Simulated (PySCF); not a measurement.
# C₅H₇F: core binding energies at several levels of theory, part 2 of 4

PySCF 2.14.0. Atoms count from 0.

## (5) Core-electron binding energies: PBE0, X2C

Job settings and geometry (Å):

```
{"job": {"kind": "xps", "xc": "PBE0"}, "charge": 0, "multiplicity": 1}
C      0.629087    -1.458426     0.313140
C      0.046860    -0.182636    -0.180247
C     -1.347397     0.241947    -0.484040
C     -0.518808     1.036495     0.465576
C      0.692904     1.139894    -0.381009
F      1.866451     1.315483     0.278943
H      1.548741    -1.256536     0.882061
H      0.885404    -2.131193    -0.520663
H     -0.077558    -1.987531     0.970790
H     -1.610012     0.654403    -1.470773
H     -2.135141    -0.374573    -0.036784
H     -0.669599     1.320041     1.506567
H      0.702599     1.668674    -1.348023
```

Method: delta-SCF UKS PBE0, pcX-2 on the ionised atom, pcseg-1 elsewhere, spin-free X2C.

Log:

```text
ground state, core basis on atom 0 (C), 150 functions
  cycle   1  E = -294.25310448  |g| = 4.37e-01
  cycle   2  E = -294.23885677  |g| = 5.43e-01
  cycle   3  E = -294.29239502  |g| = 5.28e-02
  cycle   4  E = -294.29282084  |g| = 2.51e-02
  cycle   5  E = -294.29295807  |g| = 4.83e-03
  cycle   6  E = -294.29296423  |g| = 1.78e-03
  cycle   7  E = -294.29296482  |g| = 2.17e-04
  E(ground) = -294.29281288 Eh
hole in C 1s of atom 0
  cycle   1  E = -283.06758743  |g| = 1.51e+00
  cycle   2  E = -282.70187726  |g| = 1.59e+00
  cycle   3  E = -283.57507192  |g| = 3.01e-01
  cycle   4  E = -283.60270408  |g| = 1.64e-01
  cycle   5  E = -283.61542369  |g| = 2.30e-02
  cycle   6  E = -283.61564083  |g| = 8.04e-03
  cycle   7  E = -283.61567442  |g| = 1.74e-03
  cycle   8  E = -283.61567891  |g| = 7.08e-04
  cycle   9  E = -283.61567921  |g| = 5.11e-04
  cycle  10  E = -283.61567889  |g| = 1.14e-04
  E(ion) = -283.61556418 Eh   <S^2> = 0.7626   hole on atom = 1.000   binding energy = 290.543 eV
ground state, core basis on atom 1 (C), 150 functions
  cycle   1  E = -294.29749368  |g| = 6.04e-02
  cycle   2  E = -294.29745383  |g| = 2.34e-02
  cycle   3  E = -294.29746758  |g| = 2.22e-02
  cycle   4  E = -294.29757753  |g| = 2.53e-03
  cycle   5  E = -294.29757912  |g| = 2.45e-04
  E(ground) = -294.29755465 Eh
hole in C 1s of atom 1
  cycle   1  E = -283.04813065  |g| = 1.54e+00
  cycle   2  E = -282.27347573  |g| = 1.95e+00
  cycle   3  E = -283.56790875  |g| = 3.45e-01
  cycle   4  E = -283.60899288  |g| = 1.44e-01
  cycle   5  E = -283.61658911  |g| = 3.96e-02
  cycle   6  E = -283.61718378  |g| = 7.81e-03
  cycle   7  E = -283.61721256  |g| = 3.29e-03
  cycle   8  E = -283.61722065  |g| = 1.40e-03
  cycle   9  E = -283.61722272  |g| = 6.63e-04
  cycle  10  E = -283.61722323  |g| = 1.64e-04
  E(ion) = -283.61724218 Eh   <S^2> = 0.7664   hole on atom = 1.000   binding energy = 290.626 eV
ground state, core basis on atom 2 (C), 150 functions
  cycle   1  E = -294.29519413  |g| = 6.08e-02
  cycle   2  E = -294.29511050  |g| = 2.85e-02
  cycle   3  E = -294.29516606  |g| = 2.39e-02
  cycle   4  E = -294.29529971  |g| = 2.20e-03
  cycle   5  E = -294.29530057  |g| = 2.08e-04
  E(ground) = -294.29527891 Eh
hole in C 1s of atom 2
  cycle   1  E = -283.05430513  |g| = 1.52e+00
  cycle   2  E = -282.58495531  |g| = 1.70e+00
  cycle   3  E = -283.57532828  |g| = 2.96e-01
  cycle   4  E = -283.60622151  |g| = 1.19e-01
  cycle   5  E = -283.61125210  |g| = 2.96e-02
  cycle   6  E = -283.61151870  |g| = 1.03e-02
  cycle   7  E = -283.61156822  |g| = 2.07e-03
  cycle   8  E = -283.61157293  |g| = 8.53e-04
  cycle   9  E = -283.61157396  |g| = 4.15e-04
  E(ion) = -283.61158705 Eh   <S^2> = 0.7636   hole on atom = 1.000   binding energy = 290.718 eV
ground state, core basis on atom 3 (C), 150 functions
  cycle   1  E = -294.29717288  |g| = 5.97e-02
  cycle   2  E = -294.29714254  |g| = 2.04e-02
  cycle   3  E = -294.29713959  |g| = 2.07e-02
  cycle   4  E = -294.29723801  |g| = 1.57e-03
  cycle   5  E = -294.29723927  |g| = 2.90e-04
  E(ground) = -294.29708868 Eh
hole in C 1s of atom 3
  cycle   1  E = -283.05626338  |g| = 1.53e+00
  cycle   2  E = -282.38461776  |g| = 1.86e+00
  cycle   3  E = -283.57999616  |g| = 3.28e-01
  cycle   4  E = -283.61721292  |g| = 1.40e-01
  cycle   5  E = -283.62400725  |g| = 3.86e-02
  cycle   6  E = -283.62454222  |g| = 8.70e-03
  cycle   7  E = -283.62458010  |g| = 2.83e-03
  cycle   8  E = -283.62458659  |g| = 1.54e-03
  cycle   9  E = -283.62458872  |g| = 6.08e-04
  cycle  10  E = -283.62458908  |g| = 1.47e-04
  E(ion) = -283.62449134 Eh   <S^2> = 0.7655   hole on atom = 1.000   binding energy = 290.416 eV
ground state, core basis on atom 4 (C), 150 functions
  cycle   1  E = -294.29957846  |g| = 6.22e-02
  cycle   2  E = -294.29951081  |g| = 3.08e-02
  cycle   3  E = -294.29960709  |g| = 2.23e-02
  cycle   4  E = -294.29971066  |g| = 1.99e-03
  cycle   5  E = -294.29971222  |g| = 3.26e-04
  E(ground) = -294.29946673 Eh
hole in C 1s of atom 4
  cycle   1  E = -282.99072728  |g| = 1.52e+00
  cycle   2  E = -282.22662083  |g| = 1.94e+00
  cycle   3  E = -283.49858185  |g| = 3.38e-01
  cycle   4  E = -283.53768510  |g| = 1.31e-01
  cycle   5  E = -283.54391239  |g| = 3.19e-02
  cycle   6  E = -283.54427341  |g| = 1.07e-02
  cycle   7  E = -283.54432482  |g| = 2.77e-03
  cycle   8  E = -283.54433362  |g| = 1.16e-03
  cycle   9  E = -283.54433430  |g| = 5.45e-04
  cycle  10  E = -283.54433491  |g| = 1.68e-04
  E(ion) = -283.54412613 Eh   <S^2> = 0.7655   hole on atom = 1.000   binding energy = 292.668 eV
ground state, core basis on atom 5 (F), 150 functions
  cycle   1  E = -294.34492583  |g| = 1.11e-01
  cycle   2  E = -294.34471206  |g| = 5.30e-02
  cycle   3  E = -294.34478988  |g| = 4.83e-02
  cycle   4  E = -294.34512851  |g| = 1.21e-03
  cycle   5  E = -294.34512934  |g| = 5.00e-04
  E(ground) = -294.34505486 Eh
hole in F 1s of atom 5
  cycle   1  E = -268.02542799  |g| = 2.60e+00
  cycle   2  E = -268.00619311  |g| = 2.08e+00
  cycle   3  E = -268.87111548  |g| = 3.79e-01
  cycle   4  E = -268.89887372  |g| = 2.40e-01
  cycle   5  E = -268.92665513  |g| = 1.96e-02
  cycle   6  E = -268.92682317  |g| = 4.30e-03
  cycle   7  E = -268.92683049  |g| = 2.32e-03
  cycle   8  E = -268.92683369  |g| = 6.57e-04
  cycle   9  E = -268.92683331  |g| = 1.76e-04
  E(ion) = -268.92674158 Eh   <S^2> = 0.7555   hole on atom = 1.000   binding energy = 691.668 eV
```

Run time: 42 s. Hardware: 1 thread of Arm Neoverse V2, shared host; peak memory 0.59 GiB.

The holes in one table. −ε is the ground-state orbital energy:

```tsv
hole	stands for	environment	ΔSCF (eV)	−ε (eV)	⟨S²⟩
C1s on C0	C0	methyl carbon	290.54	278.5	0.763
C1s on C1	C1	three-membered-ring carbon	290.63	279.1	0.766
C1s on C2	C2	three-membered-ring carbon	290.72	278.9	0.764
C1s on C3	C3	three-membered-ring carbon	290.42	278.9	0.766
C1s on C4	C4	three-membered-ring carbon bearing a halogen	292.67	280.8	0.765
F1s on F5	F5	fluorine on an sp3 carbon	691.67	674.4	0.755
```

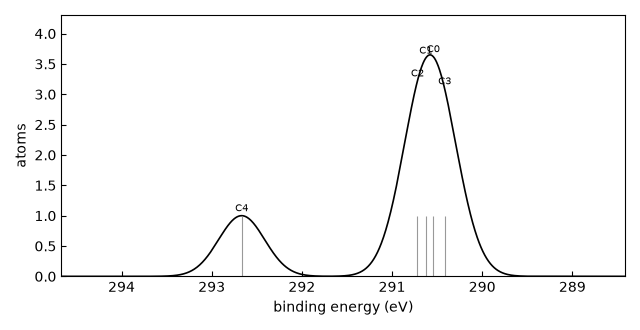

The C1s photoelectron lines, weighted by the number of atoms. Lines are broadened to a width of 0.60 eV (Gaussian).

## (6) Core-electron binding energies: PBE, X2C

Settings changed since step 5:

```diff
@@ -1,2 +1,2 @@
-{"job": {"kind": "xps", "xc": "PBE0"}, "charge": 0, "multiplicity": 1}
+{"job": {"kind": "xps", "xc": "PBE"}, "charge": 0, "multiplicity": 1}
 C      0.629087    -1.458426     0.313140
```

Level: delta-SCF UKS PBE, pcX-2 on the ionised atom, pcseg-1 elsewhere, spin-free X2C.

Log:

```text
ground state, core basis on atom 0 (C), 150 functions
  cycle   1  E = -294.20465371  |g| = 5.31e-01
  cycle   2  E = -294.12026534  |g| = 8.24e-01
  cycle   3  E = -294.26974542  |g| = 8.12e-02
  cycle   4  E = -294.27089527  |g| = 3.93e-02
  cycle   5  E = -294.27122416  |g| = 8.45e-03
  cycle   6  E = -294.27123814  |g| = 3.87e-03
  cycle   7  E = -294.27124163  |g| = 6.17e-04
  cycle   8  E = -294.27124281  |g| = 2.57e-04
  E(ground) = -294.27104070 Eh
hole in C 1s of atom 0
  cycle   1  E = -283.05821853  |g| = 1.52e+00
  cycle   2  E = -282.01002070  |g| = 2.07e+00
  cycle   3  E = -283.50306180  |g| = 4.68e-01
  cycle   4  E = -283.54195656  |g| = 3.67e-01
  cycle   5  E = -283.60672603  |g| = 5.57e-02
  cycle   6  E = -283.60784753  |g| = 2.30e-02
  cycle   7  E = -283.60810562  |g| = 2.98e-03
  cycle   8  E = -283.60810916  |g| = 1.67e-03
  cycle   9  E = -283.60811074  |g| = 3.90e-04
  E(ion) = -283.60795495 Eh   <S^2> = 0.7602   hole on atom = 1.000   binding energy = 290.157 eV
ground state, core basis on atom 1 (C), 150 functions
  cycle   1  E = -294.27443247  |g| = 7.48e-02
  cycle   2  E = -294.27419328  |g| = 3.87e-02
  cycle   3  E = -294.27404244  |g| = 4.63e-02
  cycle   4  E = -294.27453519  |g| = 6.06e-03
  cycle   5  E = -294.27454289  |g| = 7.21e-04
  cycle   6  E = -294.27454346  |g| = 2.48e-04
  E(ground) = -294.27449370 Eh
hole in C 1s of atom 1
  cycle   1  E = -283.03886199  |g| = 1.55e+00
  cycle   2  E = -281.41347963  |g| = 2.46e+00
  cycle   3  E = -283.51673353  |g| = 4.73e-01
  cycle   4  E = -283.57110492  |g| = 3.18e-01
  cycle   5  E = -283.60487820  |g| = 9.40e-02
  cycle   6  E = -283.60803042  |g| = 2.32e-02
  cycle   7  E = -283.60827168  |g| = 5.42e-03
  cycle   8  E = -283.60828250  |g| = 2.35e-03
  cycle   9  E = -283.60828563  |g| = 5.34e-04
  cycle  10  E = -283.60828519  |g| = 2.06e-04
  E(ion) = -283.60829062 Eh   <S^2> = 0.7627   hole on atom = 1.000   binding energy = 290.242 eV
ground state, core basis on atom 2 (C), 150 functions
  cycle   1  E = -294.27289095  |g| = 7.46e-02
  cycle   2  E = -294.27263529  |g| = 3.98e-02
  cycle   3  E = -294.27254246  |g| = 4.40e-02
  cycle   4  E = -294.27299831  |g| = 5.12e-03
  cycle   5  E = -294.27300418  |g| = 6.17e-04
  cycle   6  E = -294.27300509  |g| = 1.54e-04
  E(ground) = -294.27296898 Eh
hole in C 1s of atom 2
  cycle   1  E = -283.04626862  |g| = 1.53e+00
  cycle   2  E = -281.82739108  |g| = 2.20e+00
  cycle   3  E = -283.52096639  |g| = 4.50e-01
  cycle   4  E = -283.56482046  |g| = 3.35e-01
  cycle   5  E = -283.60208434  |g| = 8.25e-02
  cycle   6  E = -283.60430885  |g| = 2.84e-02
  cycle   7  E = -283.60469443  |g| = 3.50e-03
  cycle   8  E = -283.60469918  |g| = 1.98e-03
  cycle   9  E = -283.60470157  |g| = 5.24e-04
  cycle  10  E = -283.60470093  |g| = 2.67e-04
  E(ion) = -283.60471183 Eh   <S^2> = 0.7609   hole on atom = 1.000   binding energy = 290.298 eV
ground state, core basis on atom 3 (C), 150 functions
  cycle   1  E = -294.27445121  |g| = 7.40e-02
  cycle   2  E = -294.27427573  |g| = 3.35e-02
  cycle   3  E = -294.27408436  |g| = 4.38e-02
  cycle   4  E = -294.27453075  |g| = 4.24e-03
  cycle   5  E = -294.27453501  |g| = 7.98e-04
  cycle   6  E = -294.27453424  |g| = 1.58e-04
  E(ground) = -294.27432456 Eh
hole in C 1s of atom 3
  cycle   1  E = -283.04697412  |g| = 1.54e+00
  cycle   2  E = -281.55731141  |g| = 2.36e+00
  cycle   3  E = -283.53085545  |g| = 4.55e-01
  cycle   4  E = -283.58017074  |g| = 3.22e-01
  cycle   5  E = -283.61252683  |g| = 9.45e-02
  cycle   6  E = -283.61571646  |g| = 2.33e-02
  cycle   7  E = -283.61597432  |g| = 5.40e-03
  cycle   8  E = -283.61598667  |g| = 2.61e-03
  cycle   9  E = -283.61598972  |g| = 5.32e-04
  cycle  10  E = -283.61599064  |g| = 1.59e-04
  E(ion) = -283.61584714 Eh   <S^2> = 0.7622   hole on atom = 1.000   binding energy = 290.032 eV
ground state, core basis on atom 4 (C), 150 functions
  cycle   1  E = -294.27696605  |g| = 7.67e-02
  cycle   2  E = -294.27662623  |g| = 5.02e-02
  cycle   3  E = -294.27675722  |g| = 4.34e-02
  cycle   4  E = -294.27712303  |g| = 4.80e-03
  cycle   5  E = -294.27712863  |g| = 8.57e-04
  cycle   6  E = -294.27712793  |g| = 1.47e-04
  E(ground) = -294.27679719 Eh
hole in C 1s of atom 4
  cycle   1  E = -282.98527663  |g| = 1.53e+00
  cycle   2  E = -280.06711919  |g| = 2.85e+00
  cycle   3  E = -283.28484952  |g| = 7.69e-01
  cycle   4  E = -283.42442487  |g| = 5.69e-01
  cycle   5  E = -283.53413824  |g| = 1.21e-01
  cycle   6  E = -283.53902126  |g| = 4.53e-02
  cycle   7  E = -283.53997885  |g| = 7.88e-03
  cycle   8  E = -283.53999936  |g| = 4.40e-03
  cycle   9  E = -283.54000861  |g| = 9.73e-04
  cycle  10  E = -283.54000911  |g| = 3.52e-04
  E(ion) = -283.53971854 Eh   <S^2> = 0.7621   hole on atom = 1.000   binding energy = 292.171 eV
ground state, core basis on atom 5 (F), 150 functions
  cycle   1  E = -294.32238477  |g| = 1.40e-01
  cycle   2  E = -294.32150024  |g| = 8.89e-02
  cycle   3  E = -294.32143475  |g| = 9.19e-02
  cycle   4  E = -294.32267691  |g| = 2.70e-03
  cycle   5  E = -294.32267835  |g| = 1.24e-03
  cycle   6  E = -294.32267835  |g| = 1.13e-04
  E(ground) = -294.32257875 Eh
hole in F 1s of atom 5
  cycle   1  E = -268.00866605  |g| = 2.61e+00
  cycle   2  E = -266.70594418  |g| = 2.74e+00
  cycle   3  E = -268.43203082  |g| = 9.69e-01
  cycle   4  E = -268.81133747  |g| = 4.79e-01
  cycle   5  E = -268.91078071  |g| = 7.92e-02
  cycle   6  E = -268.91269861  |g| = 3.96e-02
  cycle   7  E = -268.91342957  |g| = 1.00e-02
  cycle   8  E = -268.91347233  |g| = 4.05e-03
  cycle   9  E = -268.91347996  |g| = 8.75e-04
  cycle  10  E = -268.91348027  |g| = 1.90e-04
  E(ion) = -268.91334228 Eh   <S^2> = 0.7544   hole on atom = 1.000   binding energy = 691.421 eV
```

Run time: 25 s. Hardware: 1 thread of Arm Neoverse V2, shared host; peak memory 0.59 GiB.

Binding energies by hole, beside the orbital energy of the ground state; the difference holds orbital relaxation and, for a density functional, its self-interaction error:

```tsv
hole	stands for	environment	ΔSCF (eV)	−ε (eV)	⟨S²⟩
C1s on C0	C0	methyl carbon	290.16	269.2	0.760
C1s on C1	C1	three-membered-ring carbon	290.24	269.9	0.763
C1s on C2	C2	three-membered-ring carbon	290.30	269.6	0.761
C1s on C3	C3	three-membered-ring carbon	290.03	269.6	0.762
C1s on C4	C4	three-membered-ring carbon bearing a halogen	292.17	271.4	0.762
F1s on F5	F5	fluorine on an sp3 carbon	691.42	660.4	0.754
```

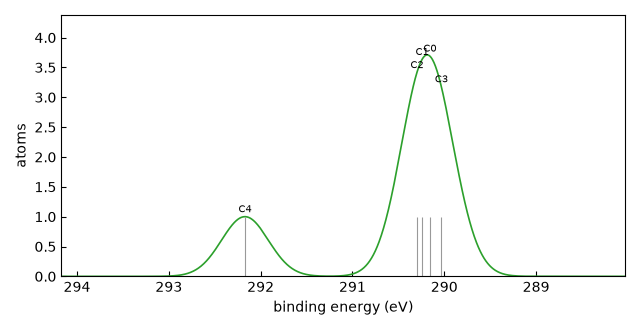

The C1s photoelectron lines, weighted by the number of atoms. Lines are broadened to a width of 0.60 eV (Gaussian).

(Part 2 of 4 ends here.)
